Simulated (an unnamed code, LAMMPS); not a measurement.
# Rapidly quenched Al48Fe52 (at. %) (94 atoms): a single point, part 2 of 2

What does DFT give for rapidly quenched Al48Fe52 (at. %) (94 atoms) as built?

unnamed code; Kohn-Sham DFT, PBEsol, PAW (set soft_2), plane waves.

The cell: 45 Al and 49 Fe. The quench rate of 100 K/ps far exceeds what a furnace or splat quench reaches. The starting topology of bonds comes from the classical model.

So far: The starting structure; Making the structure; Plane-wave single point.

### Step 3. Plane-wave single point (continued)

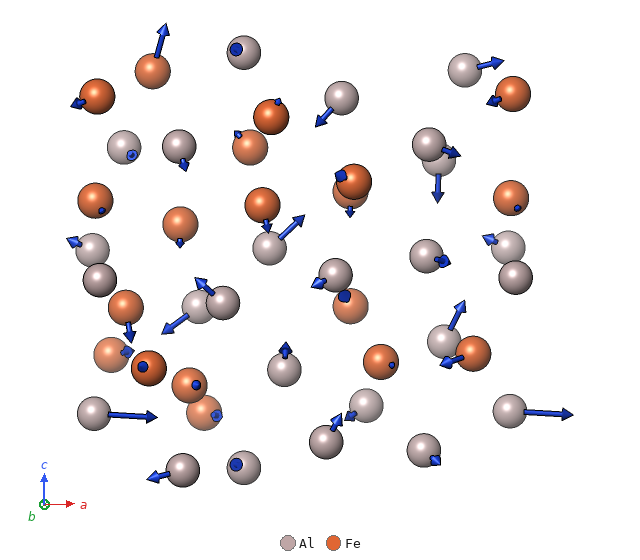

Forces as arrows; the longest in the cell is 2.29 eV/Å. Drawn is a slice 4 Å thick, seen along the normal of the ac plane.

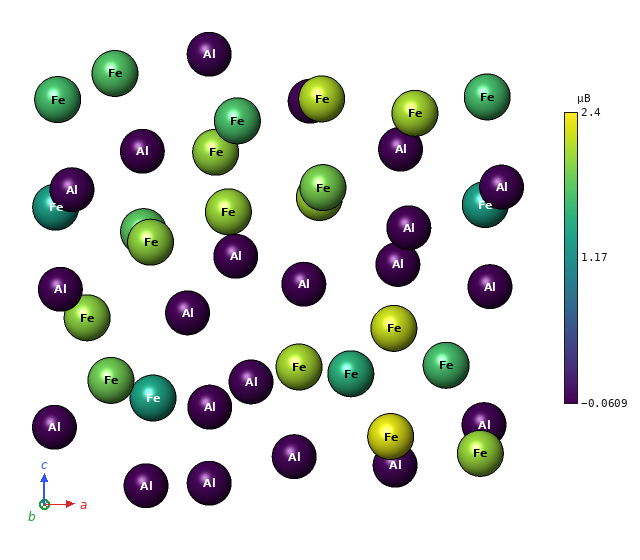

Atoms coloured by their magnetic moment. Drawn is a slice 4 Å thick, seen along the normal of the ac plane.

Magnetic moments by element and coordination:

```
element  coordination  atoms  mean moment (μB)  spread    least     most
     Al           all     45           -0.0387  0.0117  -0.0609  -0.0123
     Al            12      4           -0.0506  0.0071  -0.0576  -0.0409
     Al            13     15           -0.0328  0.0111   -0.052  -0.0123
     Al            14     11           -0.0423  0.0111  -0.0602  -0.0246
     Al            15     13           -0.0388  0.0107  -0.0609  -0.0231
     Al            16      2           -0.0398   0.003  -0.0428  -0.0368
     Fe           all     49              1.89   0.305    0.963     2.40
     Fe            12     14              1.65   0.301    0.963     2.05
     Fe            13     12              1.74   0.172     1.33     2.03
     Fe            14     19              2.11   0.161     1.80     2.40
     Fe            15      4              2.20  0.0882     2.07     2.31
```

States in the cell by windows of 1 eV, zero at the Fermi level; the larger projections on atomic orbitals stand beside the total:

```
from (eV)  to (eV)  total up  total down   Fe d  Al p  Al s  Fe s
      -10       -9       4.0         3.9    0.1   2.8   3.3   1.7
       -9       -8       5.6         5.6    0.3   4.6   4.0   2.2
       -8       -7       8.1         7.8    0.8   7.2   5.2   2.6
       -7       -6       9.5         8.7    1.7   8.2   5.2   2.8
       -6       -5      13.7        10.7    4.8  10.3   5.6   3.3
       -5       -4      24.6        14.3   15.7  13.2   4.6   4.9
       -4       -3      50.8        20.4   46.5  16.1   3.3   4.4
       -3       -2      68.6        35.6   79.7  16.3   2.6   3.6
       -2       -1      75.8        57.7  113.2  12.6   2.1   2.6
       -1        0      45.4        49.1   77.9  10.0   2.1   2.0
        0        1      19.7        57.8   60.5   9.8   2.6   2.1
        1        2      14.3        50.3   46.1  10.0   3.7   2.3
        2        3      16.0        21.9   14.2  11.9   5.3   3.2
        3        4      17.0        18.9    7.9  13.0   6.1   4.2
```

The curve was stored every 0.100 eV, coarse against its broadening of 0.08 eV, so these counts are rough.

Between -26 and -10 eV lie 4 more states.

The stored curve holds about 523 of the 919 electrons; the rest, give or take the few that broadening carries across the Fermi level, lie in deeper levels below its range.

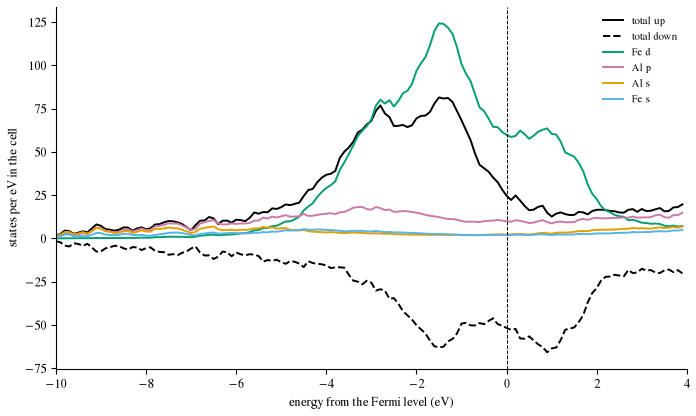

Total and projected density of states, with the broadening of the input. Down spins are drawn downwards.

The levels nearest the highest filled one (over half full), pooled over k-points and spins:

```
level less the highest filled one (eV)  occupation
                               -0.0088       0.524
                               -0.0056       0.516
                               -0.0055       0.516
                               -0.0054       0.516
                               -0.0052       0.515
                                     0       0.502
                                0.0046        0.49
                                0.0078       0.483
                                0.0082       0.481
                                0.0088        0.48
                                0.0102       0.476
                                 0.011       0.475
```

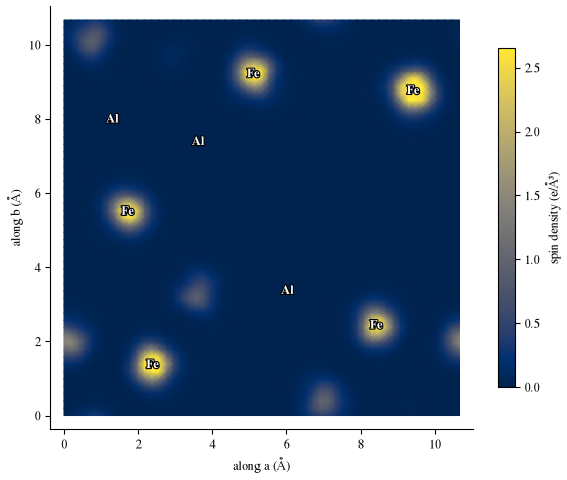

Spin density in the ab plane at fractional z = 0.265, with atoms of Al and Fe within 0.2 Å of it. The map starts off the cell's origin, so that atoms lie inside it.

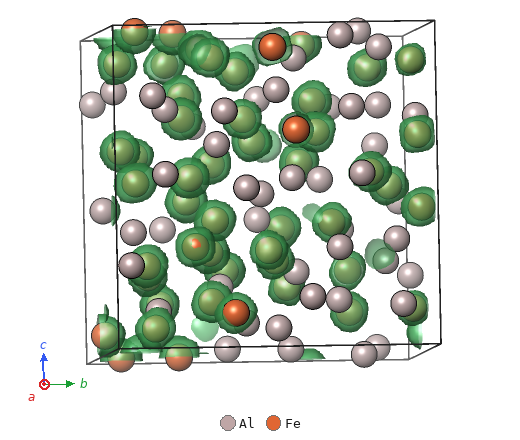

Surface of spin density = 0.41 e/Å³, which holds about 70 % of the integral of its size.

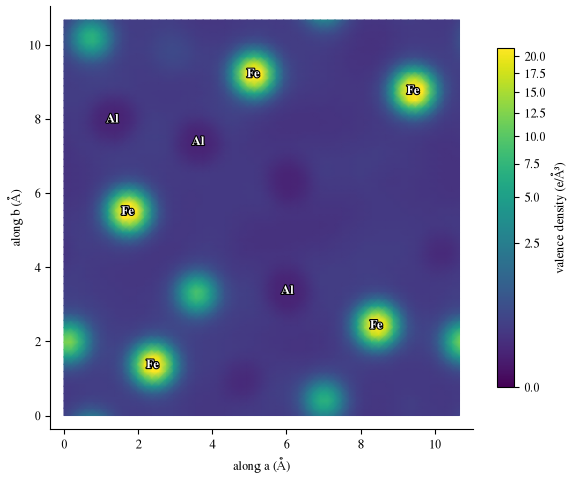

Valence density in the ab plane at fractional z = 0.265, with atoms of Al and Fe within 0.2 Å of it. It is the smooth field of the valence electrons, not physical close to the nuclei. The map starts off the cell's origin, so that atoms lie inside it. The colour scale is stretched toward low values.

The cell holds a total moment of 90.6 μB; no search proves this magnetic order the lowest. Within 0.4 eV of the Fermi level the largest share is Fe d (81 % of the projected weight).

### Step 4. Distances and neighbours

These statistics describe the geometry on which the runs were made.

Density 5.40 g/cm³, 12.92 Å³ an atom.

Pair distribution functions g(r), in bins of 0.2 Å:

```
r (Å)  total  Fe-Fe  Fe-Al  Al-Al
 2.20   0.15   0.39   0.08   0.00
 2.40   1.92   2.88   2.01   0.55
 2.60   3.94   2.65   4.87   3.46
 2.80   2.15   2.12   1.75   3.06
 3.00   0.77   1.14   0.37   1.22
 3.20   0.34   0.20   0.32   0.56
 3.40   0.25   0.21   0.17   0.45
 3.60   0.22   0.28   0.19   0.23
 3.80   0.41   0.50   0.36   0.43
 4.00   0.84   0.98   0.84   0.65
 4.20   1.31   1.23   1.31   1.41
 4.40   1.55   1.61   1.68   1.21
 4.60   1.41   1.27   1.55   1.27
 4.80   1.25   1.33   1.18   1.28
 5.00   1.19   1.21   1.16   1.22
 5.20   1.07   0.94   1.14   1.06
```

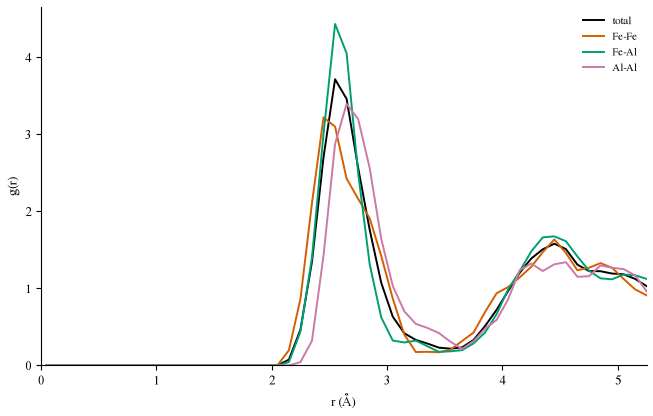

Pair distribution functions, lightly smoothed.

Neighbours by pair of elements; one cutoff, the widest of the pairs' first minima of g(r), serves all pairs of this metal (cutoffs were set anew for this text, so counts can differ from the run's own analysis):

```
pair A-B  cutoff (Å)  bonds  mean length (Å)  spread (Å)  shortest (Å)  B about A  A about B
   Fe-Fe        3.58    169             2.69       0.265          2.22       6.90       6.90
   Fe-Al        3.58    312             2.69        0.26          2.26       6.37       6.93
   Al-Al        3.58    156             2.84       0.276          2.39       6.93       6.93
```

How many atoms have how many bonded neighbours:

```
element  mean  12  13  14  15  16
     Al  13.9   4  15  11  13   2
     Fe  13.3  14  12  19   4   0
```

Bond length by coordination (bonds to H left out):

```
element  coordination  atoms  mean bond length (Å)
     Al            12      4                  2.61
     Al            13     15                  2.73
     Al            14     11                  2.76
     Al            15     13                  2.83
     Al            16      2                  2.88
     Fe            12     14                  2.59
     Fe            13     12                  2.69
     Fe            14     19                  2.73
     Fe            15      4                  2.80
```

First main peaks of g(r), for some of the pairs, lie near 2.5 Å (Fe-Fe), 2.6 Å (Fe-Al) and 2.7 Å (Al-Al). By these cutoffs 33 % of Al atoms have 13 and 39 % of Fe atoms have 14 bonded neighbours.

The surroundings of Fe78, which has 15 bonded neighbours where the commonest count for Fe is 14, nearest first, numbered as they follow in the input and with coordinates relative to it.

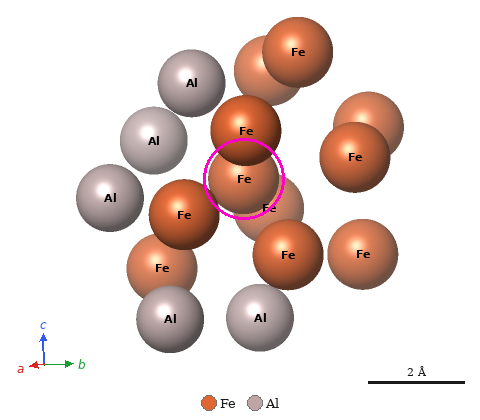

The atoms of the table, within 3.5 Å (arrows a, b, c point along x, y, z); some may hide others; the central atom is ringed.

```
atom      x      y      z  distance (Å)  bonds  moment (μB)     Fx     Fy  Fz (eV/Å)
Fe78   0.00   0.00   0.00          0.00     15         2.16   0.32   0.99      -0.71
Fe81  -2.14  -0.29  -0.77          2.30     14         2.34   0.30   0.47       0.01
 Al2   0.73  -0.83   2.06          2.34     13        -0.05  -0.61   0.02       0.34
Fe69   1.18   1.41  -1.52          2.39     13         1.82  -0.04  -0.43       1.99
Al40  -0.90  -2.35   0.74          2.63     15        -0.04  -0.76   0.69       0.03
Fe62   2.59  -0.35  -0.58          2.68     14         1.98   0.40   0.28      -0.52
Fe68   0.30   2.63   0.47          2.69     12         2.04  -0.15  -0.58       0.00
Fe94   2.33   0.99   1.17          2.79     14         1.97  -0.29   0.74      -0.05
Fe46  -0.33  -2.02  -1.91          2.80     12         0.96  -0.69  -0.77       0.67
Fe55  -1.81  -0.06   2.15          2.81     14         2.40   0.26  -0.19      -0.38
Al25   1.52  -2.43  -0.30          2.88     15        -0.04  -0.05  -0.63       0.33
Fe57   0.15   1.35   2.67          3.00     13         1.89  -0.47   0.65      -0.47
Al43  -0.48   0.10  -2.96          3.00     13        -0.03  -0.45   0.65       0.54
Fe59  -1.97   2.08   0.95          3.01     14         2.30  -0.29  -0.77       0.39
Fe67  -1.37   2.11  -1.69          3.03     14         2.09   0.82  -0.50       0.31
 Al7   1.76  -1.06  -2.84          3.50     15        -0.04  -0.08  -0.10       0.02
```

The column of bonds counts only the pairs Fe-Fe within 3.58 Å, Fe-Al within 3.58 Å, Al-Al within 3.58 Å; other neighbours, such as metal atoms beside each other in a compound, aren't counted, and periodic images can show an atom twice.

### Step 5. Results

```yaml
free_energy_per_atom: -2570.2576 eV/atom
pressure: -2.462 GPa
r_m_s_force_component: 0.5847 eV/Å
wall_time_of_the_1_dft_run: 14 min
```

**Reading.** 493 levels are partly filled, by over 2 % (on the run's k-points), as in a metal. The cell holds a total moment of 90.6 μB; no search proves this magnetic order the lowest. By these cutoffs 33 % of Al atoms have 13 and 39 % of Fe atoms have 14 bonded neighbours.

Caveats: The force components of 0.58 eV/Å r.m.s. come partly from thermal motion and partly from the difference between the classical potential and DFT. The run was spin polarised, started with 49 parallel moments, ending at 90.6 μB in the cell; that starting order needn't be the real material's, and it bears on forces, charges and levels. The stress is far from hydrostatic: its diagonal is 0.5, -3.1, -4.7 GPa, compression counted positive. The pressure of -2.5 GPa is that of one thermal frame, in which the classical model's bond lengths enter as well as the volume, without the kinetic term.

Measured cost of this study's runs, whether or not they are used above (Al45Fe49, 94 atoms), on shared hosts:

| program | run | level | k-mesh | cutoff | hardware | wall time |
| --- | --- | --- | --- | --- | --- | --- |
| unnamed code | SCF and DOS | PBEsol, spin-polarised | 2×2×2 | 420 eV | 8 threads of Arm Neoverse V2 | 14 min |

[Logs are printed without paths, hosts, clocks, repeated set-up lines and the standing remarks that a program may print on its own settings, such as how far it seeks lower states.]

[Hosts, paths, dates, database ids (printed as entryN), source tags and the programs' standing remarks are cut or masked in the printed files.]
